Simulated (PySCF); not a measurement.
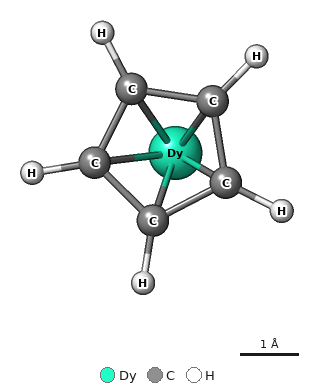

Starting structure of C5H5Dy (charge +3). A ball-and-stick model, seen face on.

All numbers below come from PySCF, RKS PBE0, Dy lcecp-2-SVP with ECP54, C def2-SVP, H def2-SVP; non-relativistic Hamiltonian with scalar-relativistic core potentials; density fitting.

The input:
```
mol = gto.M(atom='''
Dy     0.00000    -0.00000    -0.59886
C      1.21000    -0.00000     1.50554
C      0.37391     1.15078     1.50554
C     -0.97891     0.71122     1.50554
C     -0.97891    -0.71122     1.50554
C      0.37391    -1.15078     1.50554
H      2.29997    -0.00001     1.55554
H      0.71074     2.18740     1.55554
H     -1.86071     1.35189     1.55554
H     -1.86072    -1.35188     1.55554
H      0.71072    -2.18740     1.55554''',
    basis={'Dy': 'lcecp-2-SVP', 'C': 'def2-SVP', 'H': 'def2-SVP'},
    ecp={'Dy': 'lcecp-2-SVP'},
    charge=3, spin=0)
mf = dft.RKS(mol, xc='PBE0')
mf.grids.atom_grid = (50, 194)  # f atoms: at least (60, 302), unpruned
mf = mf.density_fit()  # Dy AutoAux, C def2-universal-JKFIT, H def2-universal-JKFIT
mf.conv_tol = 1e-08; mf.max_cycle = 55
mf.kernel(dm0)
# quasi-Newton relaxation in Cartesian coordinates to a largest gradient under 0.00045 Eh/bohr, steps kept in the point group
```

Run as
```bash
OMP_NUM_THREADS=2 python run.py
```

Question: Predict the outcome.

Answer: Over 6 geometry steps the energy falls by 1.17 kcal/mol. The largest force component goes from 0.86 to 0.0056 eV/Å. The largest moves after the best rigid fit, 0.027 Å, are those of H7, H8, H9, H10 and H11. By element the largest moves are H 0.027 Å, C 0.019 Å, Dy 0.018 Å. Near-neighbour distances that change, for instance: Dy1–C2 2.427 → 2.462 Å, C2–H7 1.091 → 1.105 Å, C2–C3 1.422 → 1.433 Å. The run took 68 s on 2 threads of Intel(R) Xeon(R) 6975P-C (Granite Rapids), on a shared host, peak memory 1.6 GiB.

Step by step:

```json
{"step": "0", "E − E(0), kcal/mol": "0.00", "largest force component, eV/Å": "0.8598"}
{"step": "1", "E − E(0), kcal/mol": "-0.99", "largest force component, eV/Å": "0.5638"}
{"step": "2", "E − E(0), kcal/mol": "-1.10", "largest force component, eV/Å": "0.3401"}
{"step": "3", "E − E(0), kcal/mol": "-1.15", "largest force component, eV/Å": "0.1345"}
{"step": "4", "E − E(0), kcal/mol": "-1.16", "largest force component, eV/Å": "0.0291"}
{"step": "5", "E − E(0), kcal/mol": "-1.17", "largest force component, eV/Å": "0.0095"}
{"step": "6", "E − E(0), kcal/mol": "-1.17", "largest force component, eV/Å": "0.0056"}
```

Final geometry:

```xyz
11

Dy    0.0000    0.0000   -0.6168
C     1.2190    0.0000    1.5217
C     0.3767    1.1593    1.5217
C    -0.9862    0.7165    1.5217
C    -0.9862   -0.7165    1.5217
C     0.3767   -1.1594    1.5217
H     2.3236    0.0000    1.5429
H     0.7180    2.2098    1.5429
H    -1.8798    1.3657    1.5429
H    -1.8798   -1.3657    1.5429
H     0.7180   -2.2098    1.5429
```
